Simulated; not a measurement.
Single-point calculation, with input and output: GaSb

System: GaSb (slab, 4 atoms in the cell).
Method: DFT PBE+D3(BJ), scalar-relativistic, plane waves, PAW, PAW set soft_1, no spin polarisation.

Figures and captions count atoms from 1; the log counts them from 0 in places.

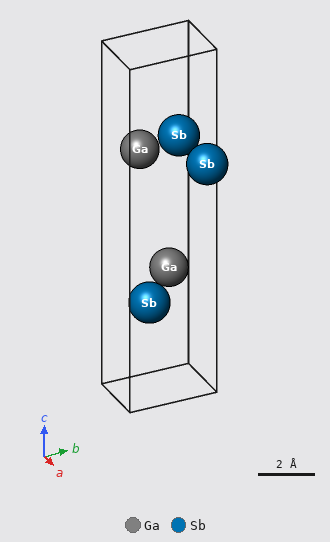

*The input geometry (spheres-only view of the cell of the calculation, with the vacuum cut short, seen slightly off an axis).*

Input file
```yaml
crystal:
  lattice:
    - [4.3491655207, 0.0, 0.0]
    - [-2.1745827604, 3.7664878262, 0.0]
    - [0.0, 0.0, 18.9102906451]
  atoms:
    - { symbol: Ga, position: [0.3333333333, 0.6666666667, 0.2752546442] }
    - { symbol: Sb, position: [0.6666666667, 0.3333333333, 0.2379656709] }
    - { symbol: Ga, position: [0.6666666667, 1.2222222222, 0.5452211623] }
    - { symbol: Sb, position: [1.0, 0.8888888889, 0.507932189] }
basis:
  ecutwfc: 420
kpoints:
  mp_grid: { grid: [6, 6, 1] }
hamiltonian:
  xc: pbe
  pseudopotentials: { kind: paw, paw: { folder: soft_1 } }
  dispersion: d3bj
scf:
  occupations: { method: gaussian, width: 0.05 }
output:
  forces: true
  eigenvalues: true
efield:
  axis: 3
  dipole_correction: true
  ramp_width: 0.04
```

Run as:
```bash
dft run input.yaml --threads 1 --pin off --max-ram 3072MiB --backend cpu --events-out ev --progress --plain --runs-dir out
```

Log
```
Engine: dft, aarch64-unknown-linux-gnu
Pseudopotentials: kind: paw
Pseudopotential: Ga, paw, valence charge 13, recommended cutoff 420 eV (normal), [file]
Pseudopotential: Sb, paw, valence charge 15, recommended cutoff 420 eV (normal), [file]
Functional definition: PBE
  parameter kappa = 0.804
  parameter beta = 0.06672455060314922
  exchange = pbe_x(kappa = kappa, mu = beta*pi^2/3)
  correlation = pbe_c(beta = beta)
Crystal: 4 atoms, lattice volume = 309.771 Å³
Basis set: ecut = 420 eV, 6069 PW (Γ), exchange–correlation on 60×60×256 points (8 copies of the dense FFT grid, shifted against one another)
Bands: 34, of which v1, the nominal top of the filled ones, is band 28 counted from 1 (27 counted from 0)
Symmetry: 1 space group operations
Space group: P1 (ITA 1), of the structure as read, at distance tolerance 6.8e-5 Å
k-points: 20 of 36 (time reversal used)
Non-local potential: Ga, projectors of the file, l = 0: 2, l = 1: 2, l = 2: 3, l = 3: 1
Non-local potential: Sb, projectors of the file, l = 0: 2, l = 1: 2, l = 2: 2, l = 3: 1
PAW form: soft (Blöchl's): semilocal exchange-correlation on the pseudo side does not see the compensation charge
PAW one-centre angular grid: Ga, 590 points (default); XC on 64 Gauss nodes
PAW one-centre angular grid: Sb, 590 points (default); XC on 64 Gauss nodes
Initial density: superposition of atomic densities (neutral atoms: chi_scale 0, normalization atom)
Initial wavefunctions: pseudopotential atomic-orbital guess
Functional: x = pbe(κ = 0.804, μ = 0.2195149727645171), c = pbe(β = 0.06672455060314922)
iter 1 solved again at ethr=2.04e-3 eV; its pass at ethr=3.10e-3 eV (dr2=1.14e0 eV) is discarded
SCF iter   1: F=—  HF=-20535.238519 eV  |F-HF|=—  |Δ(HF+E_count)|=         —  Δρ=1.69e-2  dr2=1.14e0  ethr=2.04e-3  p=0.000 e·Å  D=4.01e-7 V/Å  ΔV_dip=-0.00 eV  dr2_dipole=7.37e-2  V_vac-E_F(+/−)=5.47/5.47 eV  ⟨swp⟩=1.0  Hψ=3798  notcnv=0
efield: sawtooth ramp at fractional position 0.8716 (placed from the atoms, in the widest stretch of the axis that holds none; the zero of the levels goes with the place), width 0.0400; the density the first Hamiltonian is built on has a dipole p = 0.000 e·Å; the dipole correction subtracts the counter field D = 4.01e-7 V/Å, which shifts the + side's vacuum level by -0.00 eV against the − side's; the planar-averaged density in the ramp window peaks in size at 1.8e-6 e/Å³
preconditioner: auto → Resta (q_TF=auto, 2.052 Å⁻¹)  ε∞=1.9  [insulator: Δε(μ)=0.832 eV  Ē_g=13.029 eV  σ=0.050 eV  W_gap=1.00  n_scr=54 (ndim 8)  ℏωp=12.7 eV  f_vac=0.498  D(μ)=0.00/eV (n_scr^D=0)  ε∞_Penn≈1.9  vacuum switching on, ρ_ref=1.2e-2 e/Å³]
SCF iter   2: F=—  HF=-20535.057931 eV  |F-HF|=—  |Δ(HF+E_count)|=   1.81e-1  Δρ=9.19e-3  dr2=3.50e-1  ethr=2.04e-3  p=0.147 e·Å  D=8.61e-2 V/Å  ΔV_dip=-1.63 eV  dr2_dipole=7.53e-2  V_vac-E_F(+/−)=4.08/5.71 eV  ⟨swp⟩=3.9  Hψ=1811  notcnv=0  defer=29
preconditioner: auto → LDOS  [insulator: Δε(μ)=0.052 eV  Ē_g=13.280 eV  σ=0.050 eV  W_gap=0.52  n_scr=54 (ndim 8)  ℏωp=12.7 eV  f_vac=0.514  D(μ)=1.33/eV (n_scr^D=4)  ε∞_Penn≈1.9  β→1.0]
SCF iter   3: F=—  HF=-20535.019696 eV  |F-HF|=—  |Δ(HF+E_count)|=   3.82e-2  Δρ=2.77e-3  dr2=6.84e-2  ethr=6.24e-4  p=0.096 e·Å  D=5.60e-2 V/Å  ΔV_dip=-1.06 eV  dr2_dipole=1.20e-3  V_vac-E_F(+/−)=4.05/5.10 eV  ⟨swp⟩=4.2  Hψ=1466  notcnv=0  defer=32
SCF iter   4: F=—  HF=-20535.026214 eV  |F-HF|=—  |Δ(HF+E_count)|=   6.52e-3  Δρ=2.22e-3  dr2=1.01e-1  ethr=1.22e-4  p=0.106 e·Å  D=6.19e-2 V/Å  ΔV_dip=-1.17 eV  dr2_dipole=3.66e-3  V_vac-E_F(+/−)=3.69/4.86 eV  ⟨swp⟩=3.3  Hψ=1520  notcnv=0  defer=32
SCF iter   5: F=—  HF=-20535.009724 eV  |F-HF|=—  |Δ(HF+E_count)|=   1.65e-2  Δρ=8.76e-4  dr2=7.94e-3  ethr=1.22e-4  p=0.102 e·Å  D=5.94e-2 V/Å  ΔV_dip=-1.12 eV  dr2_dipole=2.40e-3  V_vac-E_F(+/−)=3.83/4.96 eV  ⟨swp⟩=2.7  Hψ=884  notcnv=0  defer=33
SCF iter   6: F=—  HF=-20535.007860 eV  |F-HF|=—  |Δ(HF+E_count)|=   1.86e-3  Δρ=1.85e-4  dr2=7.46e-4  ethr=1.42e-5  p=0.093 e·Å  D=5.46e-2 V/Å  ΔV_dip=-1.03 eV  dr2_dipole=3.42e-4  V_vac-E_F(+/−)=3.89/4.92 eV  ⟨swp⟩=2.0  Hψ=1017  notcnv=0  defer=33
SCF iter   7: F=—  HF=-20535.007709 eV  |F-HF|=—  |Δ(HF+E_count)|=   1.51e-4  Δρ=5.13e-5  dr2=4.56e-5  ethr=1.33e-6  p=0.088 e·Å  D=5.16e-2 V/Å  ΔV_dip=-0.98 eV  dr2_dipole=1.89e-5  V_vac-E_F(+/−)=3.92/4.90 eV  ⟨swp⟩=2.0  Hψ=728  notcnv=0  defer=33
SCF iter   8: F=—  HF=-20535.007768 eV  |F-HF|=—  |Δ(HF+E_count)|=   5.86e-5  Δρ=3.55e-5  dr2=8.45e-6  ethr=8.14e-8  p=0.087 e·Å  D=5.10e-2 V/Å  ΔV_dip=-0.96 eV  dr2_dipole=4.58e-6  V_vac-E_F(+/−)=3.93/4.89 eV  ⟨swp⟩=2.0  Hψ=1035  notcnv=0  defer=33
SCF iter   9: F=—  HF=-20535.007767 eV  |F-HF|=—  |Δ(HF+E_count)|=   1.11e-6  Δρ=7.79e-6  dr2=1.57e-7  ethr=1.51e-8  p=0.087 e·Å  D=5.05e-2 V/Å  ΔV_dip=-0.96 eV  dr2_dipole=8.83e-12  V_vac-E_F(+/−)=3.93/4.89 eV  ⟨swp⟩=2.0  Hψ=1007  notcnv=0  defer=33
SCF iter  10: F=-20535.007767 eV  HF=-20535.007767 eV  |F-HF|=1.24e-8  |Δ(HF+E_count)|=   1.73e-7  Δρ=2.30e-6  dr2=1.28e-8  ethr=1.79e-10  p=0.087 e·Å  D=5.05e-2 V/Å  ΔV_dip=-0.96 eV  dr2_dipole=8.82e-11  V_vac-E_F(+/−)=3.93/4.89 eV  ⟨swp⟩=13.7  Hψ=3570  notcnv=0
SCF 1 converged in 10 iterations: F = -20535.007767 eV  dr2 = 1.28e-8
  greatest PAW one-centre occupation: 0.995 electrons in one spin orbital (limit 2), on the Sb atom at site 3 (counted from 0), in its partial waves of l = 2
```

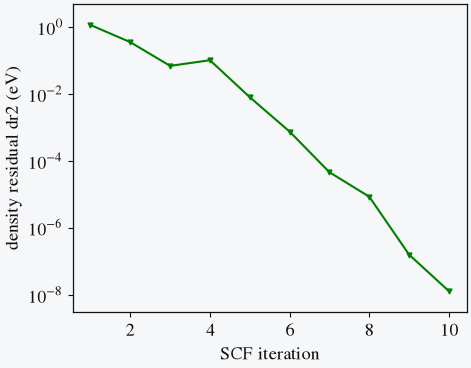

*Convergence of the self-consistent field: density residual dr2 against the SCF iteration.*

The residual falls almost steadily, with no more than small rises.

```
SCF converged after 10 iterations
Free energy (F): -20535.007767 eV
Harris-Foulkes:  -20535.007767 eV  (|F-HF|=1.24e-8)
Internal energy: -20535.007767 eV  (E = F + TS)
E sigma→0 (E₀):  -20535.007767 eV
Fermi energy:    0.061538 eV
Dipole field:    D = 0.050555 V/Å  (p = 0.086544 e·Å, saw-weighted, corrected)
Work function:   Φ+ = 3.9326 eV   Φ− = 4.8886 eV
Levels:          The Fermi level and band energies are counted from a zero that moves with the ramp; work functions are not
--- Per-component energies (eV) ---
  E_band       = -936.613183
  E_kinetic    = 546.169664
  E_local      = -23109.827204  (includes V_loc(G=0)·N_el)
  E_nonlocal   = 590.304320
  E_hartree    = 11422.857458
  E_xc         = -321.058665
  E_vxc        = -288.744935  (∫ρ·V_xc dr)
  E_paw        = -13066.069653  (= ΣΔE_a)
  E_vpaw       = -1520.307322  (= ΣTr[D̂ρ^β])
  E_aug_tail   = -0.000108  (compensation charges beyond the density's cutoff)
  E_efield     = 0.002188  (sawtooth field / dipole correction)
  E_vefield    = 0.075672  (∫n·V_field dr)
  E_ewald      = 3403.315699
  E_disp       = -0.701465  (pairwise vdW)
  E_smearing   = -0.000000  (= −TS)
  E_closure    = -0.000000  (closes the sum)
  Σ components = -20535.007767   (vs F -20535.007767, Δ=0.00e0)
--- Forces (eV/Å), atoms counted from 1 ---
  atom   1  Ga    -0.00346565     0.00486893     0.07740050
  atom   2  Sb    -0.00006136    -0.00497658     0.03605402
  atom   3  Ga    -0.00199661    -0.00010867    -0.01656890
  atom   4  Sb     0.00552322     0.00021678    -0.09692358
  max |Σ_I F_I| component: 3.80e-5 eV/Å
--- Band table (eV; the first three rows and the last of 20) ---
  k-point 0: bands = ["-28.6741", "-28.6740", "-28.6377", "-28.6336", "-28.6335", "-28.2206", "-28.2204", "-28.1849", "-28.1807", "-28.1804", "-15.1971", "-15.1410", "-15.1409", "-15.0767", "-15.0766", "-14.7412", "-14.6852", "-14.6850", "-14.6213", "-14.6212", "-10.5698", "-10.1127", "-3.2574", "-2.6335", "-0.6378", "-0.6364", "-0.1819", "-0.1814", "0.3012", "0.7636", "2.1796", "3.3358", "3.5825", "3.5842"]
  k-point 1: bands = ["-28.6742", "-28.6730", "-28.6370", "-28.6339", "-28.6335", "-28.2208", "-28.2194", "-28.1842", "-28.1808", "-28.1806", "-15.1925", "-15.1449", "-15.1412", "-15.0791", "-15.0721", "-14.7366", "-14.6891", "-14.6852", "-14.6236", "-14.6167", "-10.3243", "-9.8674", "-3.6295", "-3.1537", "-2.0236", "-1.4692", "-1.0816", "-0.6247", "1.5648", "2.0358", "2.3209", "3.2355", "3.7687", "4.1912"]
  k-point 2: bands = ["-28.6748", "-28.6710", "-28.6357", "-28.6345", "-28.6334", "-28.2214", "-28.2173", "-28.1828", "-28.1814", "-28.1806", "-15.1828", "-15.1532", "-15.1418", "-15.0842", "-15.0627", "-14.7270", "-14.6975", "-14.6858", "-14.6286", "-14.6074", "-9.6608", "-9.2046", "-5.3533", "-4.8972", "-1.8014", "-1.7202", "-1.2626", "-1.1950", "1.1096", "1.6206", "2.0380", "2.6681", "4.2688", "5.0747"]
  k-point 19: bands = ["-28.6751", "-28.6699", "-28.6351", "-28.6346", "-28.6335", "-28.2215", "-28.2165", "-28.1824", "-28.1818", "-28.1803", "-15.1773", "-15.1581", "-15.1420", "-15.0868", "-15.0580", "-14.7215", "-14.7022", "-14.6863", "-14.6313", "-14.6026", "-9.1211", "-8.6660", "-6.3637", "-5.9055", "-1.9732", "-1.5161", "-1.2881", "-0.7344", "0.5483", "1.1588", "1.6777", "2.1665", "4.8283", "5.6829"]
```

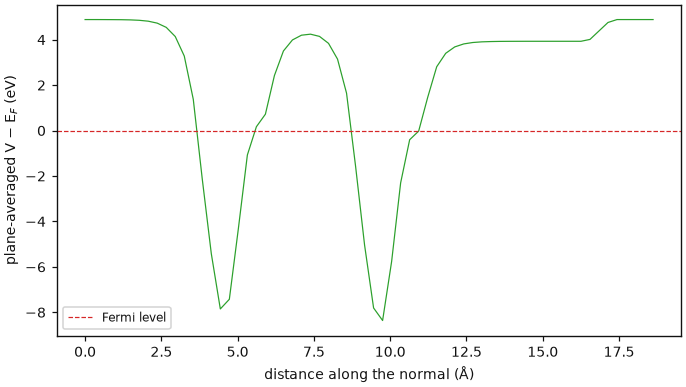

*Plane average of the electrostatic potential energy of an electron across the cell, from the Fermi level.*

The vacuum level lies 3.93 eV above the Fermi level on the upper side and 4.89 eV on the lower.

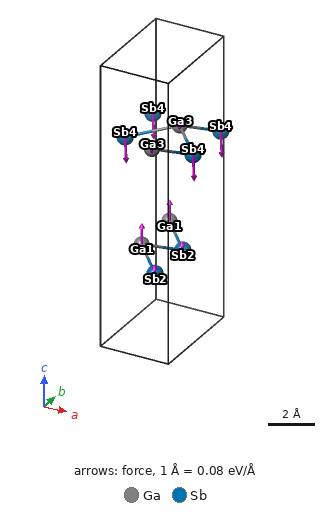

*Forces on the atoms as pink arrows (ball-and-stick view of the 1 × 2 repeat of the cell, with the vacuum cut short, seen slightly off an axis; atoms are numbered from 1 in the order of the input).*

The largest act on Sb4 (0.10 eV/Å); Ga1 (0.08 eV/Å); Sb2 (0.04 eV/Å). The geometry is not a stationary point of this energy.

Results in brief

```tsv
quantity	value
outcome	converged
electrons treated	56
free energy	−20535.0078 eV
work function, top face	3.93 eV
work function, bottom face	4.89 eV
Fermi energy	0.062 eV
gap on the k-point mesh	0.48 eV
work function (upper face)	3.93 eV
largest force (length of the vector)	0.097 eV/Å
hardware	1 thread of Arm Neoverse V1, 24 GiB of memory available, shared host
wall time	25 s
peak memory	0.5 GiB
```
